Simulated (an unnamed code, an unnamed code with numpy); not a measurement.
# Carriers in GaN, part 3 of 3

Aim: where do the bands of GaN have their extrema, how heavy are electrons and holes, and what Seebeck coefficient follows?

unnamed code; DFT r2SCAN, scalar-relativistic, plane waves, PAW; PAW set soft_1.

So far, gap on the ground-state mesh (eV): step 2 (a first look on a coarse mesh) 2.16; step 3 (relaxing cell and atoms, k-mesh 10×10×10, smearing width 0.02 eV) 2.17; step 6 (k-mesh 10×10×10, smearing width 0.01 eV, other band count) 2.17.

### 7. Transport from the interpolated bands

Boltzmann transport with one relaxation time: doping only moves the chemical potential, and τ drops out of the Seebeck and Hall coefficients.

This step: DFT r2SCAN, scalar-relativistic, plane waves, PAW; PAW set soft_1 (unnamed code with numpy post-processing).

This step gave:

| Property | Result |
| --- | --- |
| hole density-of-states mass at 300 K | 2.68 m_e, all valleys |
| electron density-of-states mass at 300 K | 0.181 m_e, all valleys; rough where light |
| gap used | 2.168 eV |

Rigid bands, constant relaxation time; rows that the mesh does not resolve are left out; x, y and z agree. Transport, by row:

```
T (K)  doping (cm^-3, + holes)  mu - E_VBM (eV)  S x (uV/K)  sigma/tau x (1/(Ω m s))  kappa_e/tau x (W/(m K s))  S² sigma/tau x (W/(m K² s))  R_H, B along z (cm³/C)  Lorenz number (1e-8 V²/K²)  conductivity mass (m_e)  minority/majority carriers  mean S with tau ~ 1/DOS (uV/K)
  300                 -1.00e21            3.406       -10.8                  6.57e19                    4.80e14                       7.63e9                -0.00617                        2.44                    0.429                    6.50e-59                            -1.8
  300                 -3.00e20            2.859       -14.5                  2.76e19                    1.99e14                       5.81e9                 -0.0206                         2.4                    0.306                    3.50e-49                              -1
  300                 -1.00e20            2.548         -29                  1.16e19                    8.47e13                       9.77e9                 -0.0627                        2.43                    0.243                    1.70e-43                            -7.1
  300                  1.00e17            0.181       841.5                  3.03e15                    1.66e10                       2.15e9                    68.6                        1.83                    0.929                    7.90e-33                           785.5
  300                  1.00e18           0.1214       643.1                  3.03e16                    1.66e11                      1.25e10                    6.86                        1.83                    0.929                    7.90e-35                           587.2
  300                  3.00e18           0.0929       548.5                  9.10e16                    4.98e11                      2.74e10                    2.28                        1.83                    0.929                    8.70e-36                           492.9
  300                  1.00e19           0.0612       445.2                  3.04e17                    1.66e12                      6.02e10                   0.683                        1.82                    0.927                    7.70e-37                           390.5
  300                  3.00e19           0.0314       351.5                  9.16e17                    5.00e12                      1.13e11                   0.226                        1.82                    0.923                    8.10e-38                           299.5
  300                  1.00e20          -0.0046       250.9                  3.10e18                    1.69e13                      1.95e11                  0.0659                        1.82                     0.91                    6.10e-39                           206.9
  300                  3.00e20          -0.0459       162.6                  9.48e18                    5.29e13                      2.51e11                  0.0209                        1.86                    0.891                    4.10e-40                           132.6
  300                  1.00e21          -0.1207          80                  3.13e19                    2.02e14                      2.01e11                 0.00592                        2.15                    0.899                    6.80e-42                              58
  600                 -3.00e20            2.853       -31.3                  2.73e19                    3.94e14                      2.67e10                 -0.0208                         2.4                     0.31                    1.20e-24                            -7.3
  600                 -1.00e20             2.54       -54.7                  1.15e19                    1.59e14                      3.43e10                 -0.0627                         2.3                    0.246                    1.60e-21                             -20
  600                 -3.00e19            2.337      -106.4                  3.98e18                    5.03e13                      4.51e10                  -0.209                         2.1                    0.212                    2.70e-19                           -54.1
  600                 -3.00e18            2.145      -271.9                  4.30e17                    4.81e12                      3.18e10                   -2.09                        1.86                    0.196                    1.10e-16                          -214.1
  600                 -1.00e18            2.082      -363.5                  1.44e17                    1.59e12                      1.91e10                   -6.27                        1.83                    0.195                    1.10e-15                          -305.9
  600                 -1.00e17             1.96      -560.6                  1.45e16                    1.58e11                       4.55e9                   -62.7                        1.82                    0.195                    1.20e-13                            -503
  600                  1.00e17           0.4203       921.1                  3.09e15                    3.22e10                       2.62e9                    61.6                        1.74                    0.911                    1.20e-13                           879.5
  600                  1.00e18           0.3012       722.7                  3.09e16                    3.22e11                      1.62e10                    6.16                        1.74                    0.911                    1.20e-15                           681.1
  600                  3.00e18           0.2443         628                  9.28e16                    9.67e11                      3.66e10                    2.05                        1.74                    0.911                    1.30e-16                           586.5
  600                  1.00e19           0.1817       524.4                  3.09e17                    3.23e12                      8.51e10                   0.616                        1.74                    0.911                    1.20e-17                           483.1
  600                  3.00e19           0.1239       429.9                  9.28e17                    9.71e12                      1.72e11                   0.205                        1.74                     0.91                    1.30e-18                           389.1
  600                  1.00e20           0.0582       327.1                  3.10e18                    3.27e13                      3.31e11                   0.061                        1.76                     0.91                    1.10e-19                           287.7
  600                  3.00e20          -0.0083       235.1                  9.29e18                    1.01e14                      5.14e11                    0.02                        1.81                     0.91                    9.80e-21                           198.7
  600                  1.00e21           -0.104         142                  3.06e19                    3.63e14                      6.16e11                  0.0058                        1.98                    0.922                    4.60e-22                           109.5
  900                 -3.00e20            2.844       -46.8                  2.70e19                    5.73e14                      5.93e10                 -0.0209                        2.36                    0.313                    2.50e-16                           -12.5
  900                 -1.00e20            2.526       -81.1                  1.12e19                    2.22e14                      7.36e10                 -0.0631                         2.2                    0.251                    4.60e-14                           -34.9
  900                 -3.00e19            2.313        -147                  3.83e18                    6.87e13                      8.26e10                   -0.21                           2                    0.221                    2.40e-12                           -87.3
  900                 -1.00e19            2.185        -227                  1.34e18                    2.26e13                      6.89e10                  -0.631                        1.88                    0.211                    3.70e-11                          -163.1
  900                 -3.00e18            2.076        -325                  4.08e17                    6.73e12                      4.31e10                    -2.1                        1.83                    0.207                    5.10e-10                          -260.4
  900                 -1.00e18            1.986        -418                  1.37e17                    2.24e12                      2.39e10                   -6.31                        1.82                    0.206                     4.80e-9                          -353.3
  900                 -1.00e17            1.805      -615.7                  1.37e16                    2.23e11                       5.19e9                   -63.1                        1.81                    0.206                     5.00e-7                          -550.9
  900                  1.00e17           0.6797       970.1                  3.04e15                    4.86e10                       2.86e9                    58.7                        1.77                    0.927                     5.00e-7                           927.7
  900                  1.00e18           0.5011       771.7                  3.04e16                    4.85e11                      1.81e10                    5.87                        1.77                    0.927                     5.00e-9                           729.8
  900                  3.00e18           0.4158         677                  9.12e16                    1.46e12                      4.18e10                    1.96                        1.77                    0.927                    5.50e-10                           635.1
  900                  1.00e19           0.3221       573.3                  3.04e17                    4.86e12                      1.00e11                   0.587                        1.77                    0.927                    5.00e-11                           531.5
  900                  3.00e19           0.2361       478.8                  9.12e17                    1.46e13                      2.09e11                   0.196                        1.78                    0.927                    5.50e-12                           437.1
  900                  1.00e20           0.1399       375.7                  3.04e18                    4.89e13                      4.29e11                  0.0585                        1.79                    0.928                    4.70e-13                           334.5
  900                  3.00e20           0.0466       282.9                  9.09e18                    1.49e14                      7.28e11                  0.0193                        1.82                     0.93                    4.70e-14                           242.7
  900                  1.00e21          -0.0746       186.2                  2.99e19                    5.19e14                      1.04e12                 0.00565                        1.92                    0.941                    3.00e-15                           148.2
```

Mean of the diagonal. Seebeck coefficient against p-type doping:

```
p-type doping (cm^-3)  300 K (μV/K)  600 K (μV/K)  900 K (μV/K)
               1.0e17           842           921           970
               1.0e18           643           723           772
               3.0e18           548           628           677
               1.0e19           445           524           573
               3.0e19           352           430           479
               1.0e20           251           327           376
               3.0e20           163           235           283
               1.0e21            80           142           186
```

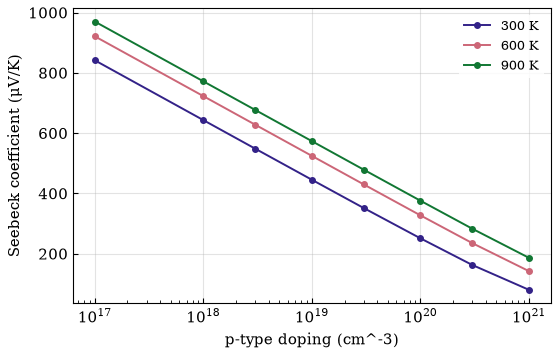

Seebeck coefficient, plotted against p-type doping.

The density of states has structure finer than the step of the table below, so its rows give means over 0.25 eV, whole bins alone (the curve runs from -1.5 to 3.66 eV). Peaks (eV: height): -1.420: 1.44, -1.020: 1.52.

Density of states against energy, zero at the valence-band maximum; means over each step:

```
energy (eV)  density of states (states/eV/cell)
      -1.25                                1.34
      -1.00                                1.23
      -0.75                               0.817
      -0.50                               0.594
      -0.25                               0.390
       0.00                              0.0918
       0.25                                   0
       0.50                                   0
       0.75                                   0
       1.00                                   0
       1.25                                   0
       1.50                                   0
       1.75                                   0
       2.00                                   0
       2.25                             0.00326
       2.50                             0.00930
       2.75                              0.0160
       3.00                              0.0241
       3.25                              0.0334
       3.50                              0.0452
```

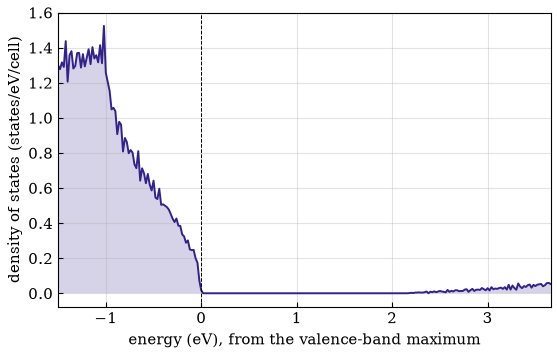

Density of states against energy.

Settings: bands on 18×18×18 points, 1247 star functions (5 a point), sums on 108×108×108; no shift of the gap.

The thermal density-of-states mass of electrons, 0.18 mₑ, agrees with 0.17 mₑ from the curvature and the valley count.

### 8. Summary of results

```yaml
gap: 2.168 eV, direct
valence_band_maximum: Γ
conduction_band_minimum: Γ
electron_masses_m: 0.171, 0.171, 0.171
hole_masses_along_100_from_the_top_branch_down_m: 0.859, 0.859, 0.178
hole_masses_along_111_from_the_top_branch_down_m: 1.93, 1.93, 0.144
seebeck_coefficient_at_300_k_p_type_1e19_cm_minus3_x_y_z: 445, 445, 445 µV/K
```

In words: GaN has a direct gap of 2.17 eV at this level, from Γ to Γ, with conductivity masses of 0.17 mₑ (from the curvature) for electrons and 0.93 mₑ (thermal average) for holes. The conduction valley is nearly isotropic. The valence top is 3-fold degenerate, so holes have several branches whose masses depend on direction. Spin–orbit coupling, left out here, would split a branch off, which lowers the hole density of states and the p-type Seebeck coefficient. At 1e20 cm⁻³ and 300 K the power factor over τ is larger for holes, by a factor of 20; equal relaxation times are assumed, which favours heavy bands. In a two-band k·p picture mₑ/m* = 1 + E_P/E_g, which gives a Kane energy of 11 eV: the mass scales with the gap, so a level that opens the gap makes the electrons heavier. Between 1e17 and 1e18 cm⁻³ the Seebeck coefficient of holes falls by 198 µV/K, the (k/e) ln 10 = 198 µV/K a decade of a non-degenerate gas. Semilocal functionals usually give gaps that are too small, and light masses that are too light along with them. Spin–orbit coupling is left out, which can shift and split bands of the heavier elements. The PAW files were made for PBE, whichever functional acts on the valence electrons.

Measured cost of this study's runs, whether or not they are used above (unnamed code, GaN, 2 atoms), all on 8 threads of Intel Xeon at 2.70GHz, shared host:

| run | level | k-mesh | cutoff | dense mesh | runs | wall time |
| --- | --- | --- | --- | --- | --- | --- |
| SCF | r2SCAN | 8×8×8 | 500 eV | – | 1 | 1.1 s |
| cell relaxation | r2SCAN | 10×10×10 | 500 eV | – | 2 | 2.3 to 4.2 s each |
| SCF, dense-mesh levels and bands, from a saved state | r2SCAN | 10×10×10 | 500 eV | 18×18×18 | 1 | 2 s |
| SCF and states at listed k-points, from a saved state | r2SCAN | 10×10×10 | 500 eV | – | 1 | 1.6 s |
| SCF | PBEsol | 10×10×10 | 420 eV | – | 1 | 0.86 s |
| SCF, dense-mesh levels and bands, from a saved state | PBEsol | 10×10×10 | 420 eV | 18×18×18 | 1 | 1.6 s |
| SCF and states at listed k-points, from a saved state | PBEsol | 10×10×10 | 420 eV | – | 1 | 1.2 s |

Each time is that of one step. Some steps read the files of earlier runs, which need not all be listed here.

[Launcher and loader lines and one remark on files are left out of these logs.]

[Logs are printed without paths, hosts, clocks, repeated set-up lines and the standing remarks that a program may print on its own settings, such as how far it seeks lower states.]

[Hosts, paths, dates, database ids (printed as entryN), source tags and the programs' standing remarks are cut or masked in the printed files.]
